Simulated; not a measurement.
Geometry relaxation of Ti35AgO72 (charge −1) (part 1 of 3)

System: Ti35AgO72 (defect cell, 108 atoms in the cell, total charge −1).
Method: DFT, PBEsol, PAW, plane waves.

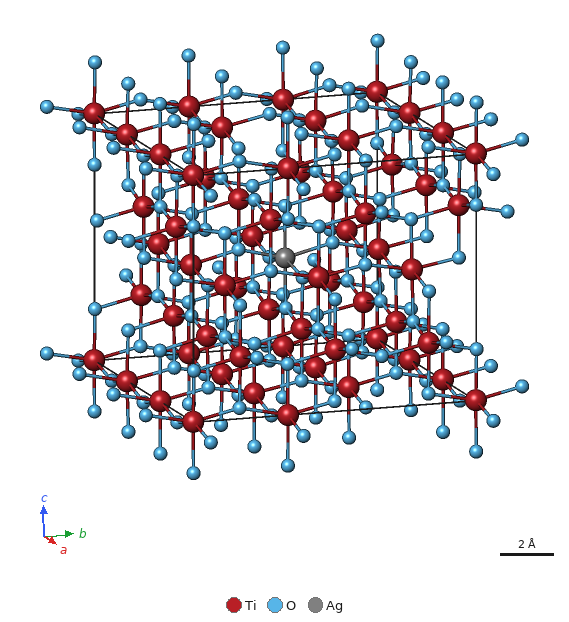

**Figure 1.** The starting structure (ball-and-stick view of the cell of the calculation, seen slightly off an axis; bonded neighbours outside the cell are drawn too).

## The input
```yaml
crystal:
  lattice:
    - [11.311282, 0.000005, -0.000027]
    - [0.000005, 11.311282, -0.000027]
    - [-0.000023, -0.000023, 9.548388]
  atoms:
    - { symbol: Ti, position: [0.000213, 0.998980, 0.002135] }
    - { symbol: Ti, position: [0.999496, 0.334776, 0.000071] }
    - { symbol: Ti, position: [0.005299, 0.665600, 0.000406] }
    - { symbol: Ti, position: [0.332695, 0.998171, 0.999553] }
    - { symbol: Ti, position: [0.332862, 0.334821, 0.998802] }
    - { symbol: Ti, position: [0.331525, 0.665519, 0.996982] }
    - { symbol: Ti, position: [0.665297, 0.000133, 0.002052] }
    - { symbol: Ti, position: [0.666630, 0.330945, 0.004810] }
    - { symbol: Ti, position: [0.667943, 0.665230, 0.001485] }
    - { symbol: Ti, position: [0.999028, 0.166184, 0.250835] }
    - { symbol: Ti, position: [0.002005, 0.502092, 0.251905] }
    - { symbol: Ti, position: [0.001248, 0.831763, 0.249660] }
    - { symbol: Ti, position: [0.329492, 0.165214, 0.249096] }
    - { symbol: Ti, position: [0.335569, 0.499418, 0.247532] }
    - { symbol: Ti, position: [0.332608, 0.836507, 0.246817] }
    - { symbol: Ti, position: [0.662703, 0.166223, 0.250871] }
    - { symbol: Ti, position: [0.665022, 0.499934, 0.251821] }
    - { symbol: Ti, position: [0.667233, 0.834041, 0.250986] }
    - { symbol: Ti, position: [0.163959, 0.995122, 0.748216] }
    - { symbol: Ti, position: [0.167216, 0.334257, 0.748623] }
    - { symbol: Ti, position: [0.167756, 0.669386, 0.748976] }
    - { symbol: Ti, position: [0.499574, 0.998842, 0.748452] }
    - { symbol: Ti, position: [0.501695, 0.335555, 0.750795] }
    - { symbol: Ti, position: [0.501968, 0.669278, 0.752046] }
    - { symbol: Ti, position: [0.831120, 0.997528, 0.750495] }
    - { symbol: Ti, position: [0.834275, 0.331268, 0.750717] }
    - { symbol: Ti, position: [0.830688, 0.667533, 0.746031] }
    - { symbol: Ti, position: [0.169123, 0.167083, 0.500503] }
    - { symbol: Ti, position: [0.166098, 0.500562, 0.502248] }
    - { symbol: Ti, position: [0.166120, 0.834302, 0.496910] }
    - { symbol: Ti, position: [0.498371, 0.166594, 0.497984] }
    - { symbol: Ti, position: [0.499872, 0.830332, 0.503831] }
    - { symbol: Ti, position: [0.830602, 0.170078, 0.497895] }
    - { symbol: Ti, position: [0.832082, 0.500941, 0.501302] }
    - { symbol: Ti, position: [0.827828, 0.833313, 0.503670] }
    - { symbol: O, position: [0.003118, 0.000639, 0.209516] }
    - { symbol: O, position: [0.002085, 0.332085, 0.207815] }
    - { symbol: O, position: [0.997762, 0.667112, 0.209453] }
    - { symbol: O, position: [0.335949, 0.001727, 0.205995] }
    - { symbol: O, position: [0.333850, 0.333982, 0.206465] }
    - { symbol: O, position: [0.334745, 0.669369, 0.209738] }
    - { symbol: O, position: [0.668001, 0.997658, 0.207423] }
    - { symbol: O, position: [0.667365, 0.332592, 0.205963] }
    - { symbol: O, position: [0.664220, 0.666427, 0.209661] }
    - { symbol: O, position: [0.999657, 0.165267, 0.459390] }
    - { symbol: O, position: [0.999827, 0.501402, 0.454207] }
    - { symbol: O, position: [0.003686, 0.832376, 0.458952] }
    - { symbol: O, position: [0.335930, 0.165042, 0.456553] }
    - { symbol: O, position: [0.334710, 0.501155, 0.460134], spin: 0.286 }
    - { symbol: O, position: [0.334084, 0.833698, 0.456390] }
    - { symbol: O, position: [0.665369, 0.168098, 0.457018] }
    - { symbol: O, position: [0.669417, 0.502216, 0.460127], spin: 0.286 }
    - { symbol: O, position: [0.669595, 0.831535, 0.454805] }
    - { symbol: O, position: [0.999309, 0.163077, 0.043544] }
    - { symbol: O, position: [0.000313, 0.499564, 0.041981] }
    - { symbol: O, position: [0.997304, 0.832389, 0.042513] }
    - { symbol: O, position: [0.334200, 0.165494, 0.040028] }
    - { symbol: O, position: [0.336033, 0.501920, 0.040085] }
    - { symbol: O, position: [0.331310, 0.830972, 0.043257] }
    - { symbol: O, position: [0.667194, 0.168985, 0.042609] }
    - { symbol: O, position: [0.665878, 0.499260, 0.041404] }
    - { symbol: O, position: [0.663084, 0.835299, 0.043006] }
    - { symbol: O, position: [0.999761, 0.000360, 0.793649] }
    - { symbol: O, position: [0.998957, 0.334530, 0.794563] }
    - { symbol: O, position: [0.004447, 0.664384, 0.794198] }
    - { symbol: O, position: [0.335252, 0.002743, 0.794832] }
    - { symbol: O, position: [0.333419, 0.331171, 0.793692] }
    - { symbol: O, position: [0.332686, 0.666834, 0.793591] }
    - { symbol: O, position: [0.666287, 0.000023, 0.789544] }
    - { symbol: O, position: [0.666448, 0.332242, 0.789227] }
    - { symbol: O, position: [0.666585, 0.667428, 0.795590] }
    - { symbol: O, position: [0.167690, 0.165672, 0.288881] }
    - { symbol: O, position: [0.165413, 0.502808, 0.294922] }
    - { symbol: O, position: [0.169517, 0.835359, 0.293410] }
    - { symbol: O, position: [0.501566, 0.167093, 0.291729] }
    - { symbol: O, position: [0.500053, 0.501219, 0.293844], spin: 0.286 }
    - { symbol: O, position: [0.500332, 0.837064, 0.293214] }
    - { symbol: O, position: [0.836044, 0.169499, 0.289712] }
    - { symbol: O, position: [0.832677, 0.499057, 0.292515] }
    - { symbol: O, position: [0.832556, 0.836084, 0.293097] }
    - { symbol: O, position: [0.171357, 0.001231, 0.961137] }
    - { symbol: O, position: [0.167352, 0.331015, 0.957722] }
    - { symbol: O, position: [0.168034, 0.666167, 0.957889] }
    - { symbol: O, position: [0.499315, 0.998756, 0.955590] }
    - { symbol: O, position: [0.502858, 0.333322, 0.957089] }
    - { symbol: O, position: [0.501107, 0.663394, 0.957875] }
    - { symbol: O, position: [0.835316, 0.000325, 0.958596] }
    - { symbol: O, position: [0.832180, 0.335053, 0.956755] }
    - { symbol: O, position: [0.834113, 0.667774, 0.960527] }
    - { symbol: O, position: [0.165501, 0.998919, 0.542627] }
    - { symbol: O, position: [0.167101, 0.333314, 0.542532] }
    - { symbol: O, position: [0.166510, 0.667833, 0.541729] }
    - { symbol: O, position: [0.500526, 0.000402, 0.541686] }
    - { symbol: O, position: [0.500205, 0.334567, 0.546284], spin: 0.286 }
    - { symbol: O, position: [0.498954, 0.667733, 0.544720], spin: 0.286 }
    - { symbol: O, position: [0.834407, 0.997077, 0.538445] }
    - { symbol: O, position: [0.834842, 0.331975, 0.542345] }
    - { symbol: O, position: [0.835443, 0.665309, 0.539847] }
    - { symbol: O, position: [0.167353, 0.167490, 0.705543] }
    - { symbol: O, position: [0.165605, 0.501505, 0.705619] }
    - { symbol: O, position: [0.164707, 0.831969, 0.707981] }
    - { symbol: O, position: [0.500532, 0.169345, 0.705019] }
    - { symbol: O, position: [0.499844, 0.498717, 0.708432], spin: 0.286 }
    - { symbol: O, position: [0.497521, 0.834880, 0.706166] }
    - { symbol: O, position: [0.833013, 0.169474, 0.709709] }
    - { symbol: O, position: [0.835028, 0.502082, 0.708117] }
    - { symbol: O, position: [0.828903, 0.829995, 0.707601] }
    - { symbol: Ag, position: [0.498214, 0.499573, 0.496964], spin: 0.286 }
  symmetry: { detect: false }
kpoints:
  mp_grid: { grid: [1, 1, 1], shift: [0.25, 0.25, 0.25] }
hamiltonian:
  xc: pbesol
total_charge: -1
magnetization:
  spin_polarized: true
scf:
  occupations: { method: fermi_dirac, width: 0.01 }
relax:
  f_tol: 0.03
  max_steps: 80
  escape_saddle: false
  adjacent_minimum: "off"
output:
  forces: true
  eigenvalues: true
  populations: true
  charged_corrections: { epsilon: 40 }
```

Machine: 1 × NVIDIA H100 80GB HBM3, 4 threads of AMD EPYC, 45 GiB of memory available, shared host.

Launch command:
```bash
dft run in.yaml --threads 4 --pin off --max-ram 42750MiB --runs-dir r --events-out ev --progress --plain --backend cuda --devices 0, --max-vram 37GiB
```

## The program's output
```
Pseudopotentials: kind: paw
Functional definition: PBEsol
  exchange = pbesol_x
  correlation = pbesol_c
Crystal: 108 atoms, lattice volume = 1221.669 Å³
Basis set: ecut = 420 eV, 23803 PW (Γ), exchange–correlation on 160×160×128 points (8 copies of the dense FFT grid, shifted against one another)
Bands: 546, of which v1, the nominal top of the filled ones, is band 436 counted from 1 (435 counted from 0)
Symmetry: 1 space group operations
k-points: 1
Non-local potential: Ti, projectors of the file, l = 0: 3, l = 1: 2, l = 2: 3, l = 3: 1
Non-local potential: O, projectors of the file, l = 0: 2, l = 1: 2, l = 2: 1
Non-local potential: Ag, projectors of the file, l = 0: 3, l = 1: 2, l = 2: 2, l = 3: 1
PAW form: soft (Blöchl's): semilocal exchange-correlation on the pseudo side does not see the compensation charge
PAW frozen core: Ti, regenerated for the run's functional, and the local potential with it (the file was generated under x = pbe(κ = 0.804, μ = 0.2195149727645171), c = pbe(β = 0.06672455060314922))
PAW frozen core: O, regenerated for the run's functional, and the local potential with it (the file was generated under x = pbe(κ = 0.804, μ = 0.2195149727645171), c = pbe(β = 0.06672455060314922))
PAW frozen core: Ag, regenerated for the run's functional, and the local potential with it (the file was generated under x = pbe(κ = 0.804, μ = 0.2195149727645171), c = pbe(β = 0.06672455060314922))
PAW one-centre angular grid: Ti, 590 points (default); XC on 64 Gauss nodes
PAW one-centre angular grid: O, 110 points (default); XC on 64 Gauss nodes
PAW one-centre angular grid: Ag, 590 points (default); XC on 64 Gauss nodes
Initial density: superposition of atomic densities (chi_scale 0.1, normalization cell, long waves kept (reshape's long-wave potential 0.06 eV rms))
Starting moments: Σ|m| = 2.002 μB on 7 of 108 sites
Initial wavefunctions: pseudopotential atomic-orbital guess
Functional: x = pbesol(κ = 0.804, μ = 0.12345679012345678), c = pbesol(β = 0.046)
SCF iter   1: F=—  HF=-134628.822720 eV  |F-HF|=—  |Δ(HF+E_count)|=         —  Δρ=2.88e-2 (↑2.87e-2 ↓2.88e-2)  dr2=4.36e1  dr2_m=2.94e-1  M=0.059 μB ∫|m|=0.740 μB  β_m=0.30  ethr=3.10e-3  ⟨swp⟩=4.0  Hψ=3441  notcnv=0  defer=29
preconditioner: auto → Resta (q_TF=auto, 2.579 Å⁻¹)  ε∞=7.9  [insulator: Δε(μ)=0.070 eV  Ē_g=9.801 eV  σ=0.010 eV  W_gap=0.94  n_scr=346 (ndim 8)  ℏωp=25.7 eV  f_vac=0.000  D(μ)=5.75/eV (n_scr^D=18)  ε∞_Penn≈7.9]
spin=Collinear: Resta preconditioning applied to the charge; magnetization (m = ρ↑ − ρ↓) channel mixes plain (no charge-response kernel on spin).
SCF iter   2: F=—  HF=-134624.860381 eV  |F-HF|=—  |Δ(HF+E_count)|=    3.96e0  Δρ=2.07e-2 (↑2.02e-2 ↓2.07e-2)  dr2=1.90e1  dr2_m=4.15e-1  M=1.994 μB ∫|m|=2.084 μB  β_m=0.30  ethr=3.10e-3  ⟨swp⟩=2.0  Hψ=1279  notcnv=0  defer=194
SCF iter   3: F=—  HF=-134622.458015 eV  |F-HF|=—  |Δ(HF+E_count)|=    2.40e0  Δρ=1.20e-2 (↑1.18e-2 ↓1.20e-2)  dr2=6.52e0  dr2_m=2.13e-1  M=1.956 μB ∫|m|=2.050 μB  β_m=0.30  ethr=2.18e-3  ⟨swp⟩=2.0  Hψ=925  notcnv=0  defer=194
SCF iter   4: F=—  HF=-134621.307150 eV  |F-HF|=—  |Δ(HF+E_count)|=    1.15e0  Δρ=5.52e-3 (↑5.52e-3 ↓5.23e-3)  dr2=7.73e-1  dr2_m=1.31e-1  M=1.991 μB ∫|m|=2.091 μB  β_m=0.30  ethr=7.48e-4  ⟨swp⟩=3.5  Hψ=1542  notcnv=0  defer=199
SCF iter   5: F=—  HF=-134621.367450 eV  |F-HF|=—  |Δ(HF+E_count)|=   6.03e-2  Δρ=4.05e-3 (↑4.05e-3 ↓3.79e-3)  dr2=2.97e-1  dr2_m=7.48e-2  M=2.000 μB ∫|m|=2.100 μB  β_m=0.30  ethr=8.86e-5  ⟨swp⟩=2.5  Hψ=1087  notcnv=0  defer=208
SCF iter   6: F=—  HF=-134621.570587 eV  |F-HF|=—  |Δ(HF+E_count)|=   2.03e-1  Δρ=2.35e-3 (↑2.35e-3 ↓2.29e-3)  dr2=5.09e-2  dr2_m=4.17e-2  M=2.000 μB ∫|m|=2.102 μB  β_m=0.30  ethr=3.41e-5  ⟨swp⟩=4.0  Hψ=1776  notcnv=0  defer=208
SCF iter   7: F=—  HF=-134621.622187 eV  |F-HF|=—  |Δ(HF+E_count)|=   5.16e-2  Δρ=1.59e-3 (↑1.52e-3 ↓1.59e-3)  dr2=9.27e-3  dr2_m=2.31e-2  M=2.000 μB ∫|m|=2.104 μB  β_m=0.30  ethr=5.84e-6  ⟨swp⟩=3.5  Hψ=1343  notcnv=0  defer=208
SCF iter   8: F=—  HF=-134621.629058 eV  |F-HF|=—  |Δ(HF+E_count)|=   6.87e-3  Δρ=1.14e-3 (↑1.05e-3 ↓1.14e-3)  dr2=1.51e-3  dr2_m=1.29e-2  M=2.000 μB ∫|m|=2.106 μB  β_m=0.30  ethr=1.06e-6  ⟨swp⟩=2.0  Hψ=1904  notcnv=0  defer=208
Mixer restart at iter 8: flushing history
spin-set hold released at iteration 8 (site moments contracting): the magnetisation degrees of freedom join the quasi-Newton model from the next iteration; the mixer history was flushed
SCF iter   9: F=—  HF=-134621.624667 eV  |F-HF|=—  |Δ(HF+E_count)|=   4.39e-3  Δρ=8.54e-4 (↑7.83e-4 ↓8.54e-4)  dr2=8.87e-4  dr2_m=7.16e-3  M=2.000 μB ∫|m|=2.108 μB  β_m=0.65  ethr=1.74e-7  ⟨swp⟩=2.0  Hψ=1758  notcnv=0  defer=208
SCF iter  10: F=—  HF=-134621.629615 eV  |F-HF|=—  |Δ(HF+E_count)|=   4.95e-3  Δρ=6.95e-5 (↑6.95e-5 ↓6.82e-5)  dr2=1.76e-4  dr2_m=1.43e-5  M=2.000 μB ∫|m|=2.113 μB  β_m=0.62  ethr=1.02e-7  ⟨swp⟩=3.0  Hψ=1980  notcnv=0  defer=208
SCF iter  11: F=—  HF=-134621.629651 eV  |F-HF|=—  |Δ(HF+E_count)|=   3.55e-5  Δρ=3.89e-5 (↑3.89e-5 ↓3.09e-5)  dr2=3.51e-5  dr2_m=6.49e-6  M=2.000 μB ∫|m|=2.112 μB  β_m=0.80  ethr=2.01e-8  ⟨swp⟩=2.0  Hψ=1720  notcnv=0  defer=208
SCF iter  12: F=—  HF=-134621.629699 eV  |F-HF|=—  |Δ(HF+E_count)|=   4.89e-5  Δρ=2.64e-5 (↑2.21e-5 ↓2.64e-5)  dr2=2.77e-5  dr2_m=7.64e-7  M=2.000 μB ∫|m|=2.112 μB  β_m=0.74  ethr=2.58e-9  ⟨swp⟩=11.0  Hψ=4606  notcnv=0
SCF iter  13: F=-134621.629707 eV  HF=-134621.629707 eV  |F-HF|=3.21e-7  |Δ(HF+E_count)|=   7.38e-6  Δρ=9.16e-6 (↑9.16e-6 ↓7.60e-6)  dr2=4.21e-6  dr2_m=6.22e-8  M=2.000 μB ∫|m|=2.112 μB  ethr=2.58e-9  ⟨swp⟩=4.0  Hψ=3386  notcnv=0
SCF 1 converged in 13 iterations: F = -134621.629707 eV  dr2 = 4.21e-6
  greatest PAW one-centre occupation: 1.001 electrons in one spin orbital (limit 2), on the Ag atom at site 107 (counted from 0), in its partial waves of l = 0
relax step   1: F+E_penalty+E_count = -134621.62970656 eV  Δ(F+E_penalty+E_count) = +0.000e0 eV  max|allowed force component| = 4.479e0 eV/Å  Δτ_max = 0.0000 Å  (13 SCF iters, dr2 threshold 2.25e-5 eV, accepted)
Initial density: handed on by an earlier stage of this run
Starting moments: Σ|m| = 2.002 μB on 7 of 108 sites; this step starts from the density that it was given
Initial wavefunctions: those handed on with the density
iter 1 solved again at ethr=3.79e-5 eV; its pass at ethr=3.10e-3 eV (dr2=3.31e-1 eV) is discarded
SCF iter   1: F=—  HF=-134623.339557 eV  |F-HF|=—  |Δ(HF+E_count)|=         —  Δρ=3.86e-3 (↑2.53e-3 ↓3.86e-3)  dr2=3.33e-1  dr2_m=2.45e-2  M=2.000 μB ∫|m|=2.116 μB  β_m=0.30  ethr=3.79e-5  ⟨swp⟩=2.0  Hψ=3365  notcnv=0  defer=206
preconditioner: auto → Resta (q_TF=auto, 2.579 Å⁻¹)  ε∞=8.0  [insulator: Δε(μ)=0.477 eV  Ē_g=9.724 eV  σ=0.010 eV  W_gap=1.00  n_scr=346 (ndim 8)  ℏωp=25.7 eV  f_vac=0.097  D(μ)=0.00/eV (n_scr^D=0)  ε∞_Penn≈8.0]
spin=Collinear: Resta preconditioning applied to the charge; magnetization (m = ρ↑ − ρ↓) channel mixes plain (no charge-response kernel on spin).
SCF iter   2: F=—  HF=-134623.304090 eV  |F-HF|=—  |Δ(HF+E_count)|=   3.55e-2  Δρ=2.25e-3 (↑1.56e-3 ↓2.25e-3)  dr2=7.86e-2  dr2_m=1.17e-2  M=2.000 μB ∫|m|=2.117 μB  β_m=0.42  ethr=3.79e-5  ⟨swp⟩=3.0  Hψ=1704  notcnv=0  defer=206
SCF iter   3: F=—  HF=-134623.300334 eV  |F-HF|=—  |Δ(HF+E_count)|=   3.76e-3  Δρ=9.88e-4 (↑7.05e-4 ↓9.88e-4)  dr2=1.26e-2  dr2_m=2.46e-3  M=2.000 μB ∫|m|=2.118 μB  β_m=0.59  ethr=9.02e-6  ⟨swp⟩=2.0  Hψ=1546  notcnv=0  defer=206
SCF iter   4: F=—  HF=-134623.300934 eV  |F-HF|=—  |Δ(HF+E_count)|=   6.00e-4  Δρ=2.23e-4 (↑2.23e-4 ↓1.73e-4)  dr2=2.12e-3  dr2_m=5.29e-5  M=2.000 μB ∫|m|=2.120 μB  β_m=0.56  ethr=1.45e-6  ⟨swp⟩=2.0  Hψ=1772  notcnv=0  defer=206
relax step   2: F+E_penalty+E_count = -134623.30075745 eV  Δ(F+E_penalty+E_count) = -1.671e0 eV  max|allowed force component| = 1.799e0 eV/Å  Δτ_max = 0.0847 Å  (7 SCF iters, dr2 threshold 1.00e-4 eV, accepted)
preconditioner: auto → Resta (q_TF=auto, 2.579 Å⁻¹)  ε∞=8.0  [insulator: Δε(μ)=0.535 eV  Ē_g=9.730 eV  σ=0.010 eV  W_gap=1.00  n_scr=346 (ndim 8)  ℏωp=25.7 eV  f_vac=0.096  D(μ)=0.00/eV (n_scr^D=0)  ε∞_Penn≈8.0]
spin=Collinear: Resta preconditioning applied to the charge; magnetization (m = ρ↑ − ρ↓) channel mixes plain (no charge-response kernel on spin).
relax step   3: F+E_penalty+E_count = -134623.54196941 eV  Δ(F+E_penalty+E_count) = -2.412e-1 eV  max|allowed force component| = 1.516e0 eV/Å  Δτ_max = 0.1038 Å  (7 SCF iters, dr2 threshold 1.00e-4 eV, accepted)
preconditioner: auto → Resta (q_TF=auto, 2.579 Å⁻¹)  ε∞=8.0  [insulator: Δε(μ)=0.308 eV  Ē_g=9.723 eV  σ=0.010 eV  W_gap=1.00  n_scr=346 (ndim 8)  ℏωp=25.7 eV  f_vac=0.096  D(μ)=0.00/eV (n_scr^D=0)  ε∞_Penn≈8.0]
spin=Collinear: Resta preconditioning applied to the charge; magnetization (m = ρ↑ − ρ↓) channel mixes plain (no charge-response kernel on spin).
```
